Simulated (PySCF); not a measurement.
```xyz
8

C    -0.1620   -0.3052    0.8591
Mg    0.6437    0.6519   -0.7970
Cl    0.9722    1.1032   -3.0425
H     0.0950    0.2251    1.7906
H     0.2166   -1.3357    0.9576
H    -1.2611   -0.3672    0.8113
Cl    2.4315    2.5781   -0.6072
H     2.1096    2.2861   -1.8911
```

Geometry: PBE0-D3(BJ)/def2-SVPD.

Computed with PySCF 2.14.0, wB97M-D3(BJ)/def2-TZVPD, SCF density, gas phase.

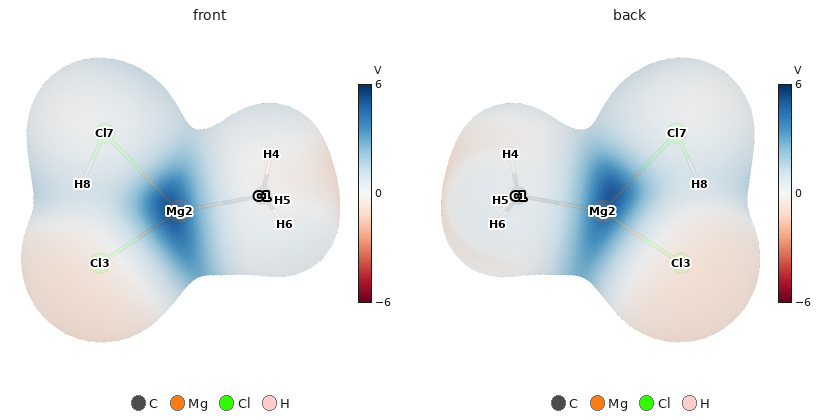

CH4Cl2Mg. The electrostatic potential painted on the density surface at 0.002 e/bohr³, seen from the front and from behind; red is negative and blue positive.

### Describe the electrostatic potential map.

The most negative region (about −0.7 V) lies over C1 and Cl3, the most positive (about +4.9 V) over Mg2.

Time and hardware: the PySCF run behind this (8 atoms in its input) needed 52 s of wall time on one thread of Arm Neoverse V1, with a peak memory of 0.66 GiB. The host was shared, so the time is rough.
